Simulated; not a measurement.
# STM images of two layers of W₂CO₂ MXene

Constant-current images of two layers of W₂CO₂ MXene, simulated with PBE-D4, 24 × 24 k-points in the plane, at a sample bias of −1.2 V and +1.2 V. Heights count from the topmost atom.

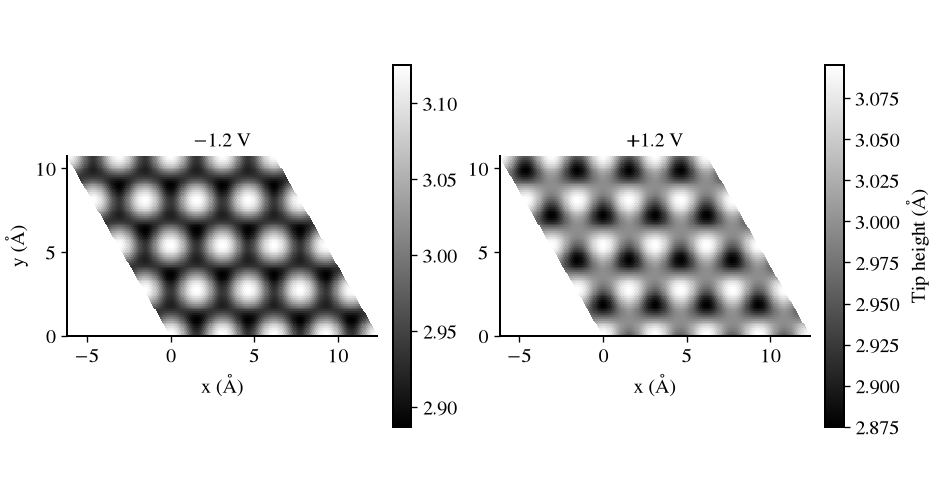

At −1.2 V, where electrons tunnel out of filled states of the sample, the tip stands highest over an O atom of the outermost layer, and its height varies by 0.24 Å. At +1.2 V, where electrons tunnel into empty states of the sample, the tip stands highest over an O atom of the outermost layer, and its height varies by 0.22 Å. Both polarities show the maximum at the same kind of site. The images rest on the density of states at the tip's centre (Tersoff–Hamann), without a real tip's shape or forces. The sheet is a model: the run doesn't tell whether it can be made.

Run time: 2.8 min on 2 threads of Arm Neoverse N1, shared host (SCF and DOS, PBE-D4, W2CO2, 10 atoms, k-mesh 24×24×1, cutoff 420 eV).
